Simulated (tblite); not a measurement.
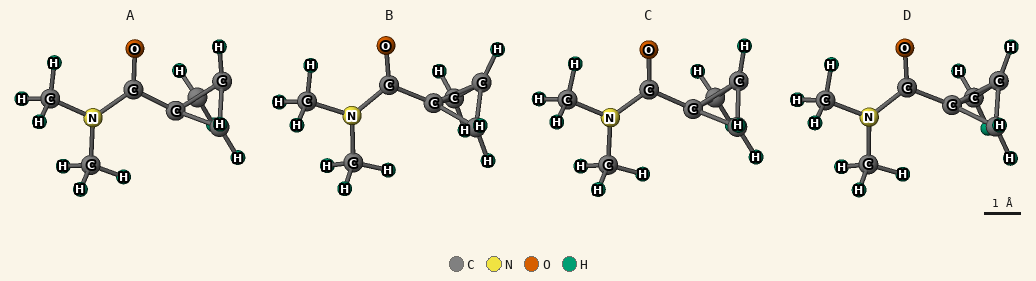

4 geometries from one relaxation of C₇H₁₁NO, in shuffled order. The picture is a ball-and-stick view, seen at a tilt.

Level of theory: tblite 0.8.0, GFN2-xTB geometry optimisation, gas phase. 

> Order the frames from highest to lowest energy.

A, C, D, B. They are steps 0, 10, 21, 45, at +0.312 eV, +0.084 eV, +0.029 eV relative to the last. Over 45 geometry steps the energy falls by 0.312 eV. The atom that moves furthest after the best rigid fit is an H atom (0.59 Å). Largest moves by element: H 0.59 Å, O 0.26 Å, C 0.24 Å, N 0.07 Å. Some distances before and after: C–C 1.549 → 1.486 Å, C–N 1.394 → 1.355 Å, C–O 1.245 → 1.218 Å, C–C 1.468 → 1.484 Å. Bond angles that change, for instance: C–C–H 113.8° → 134.3°, C–C–C 119.3° → 133.5°, C–C–H 124.4° → 131.7°.
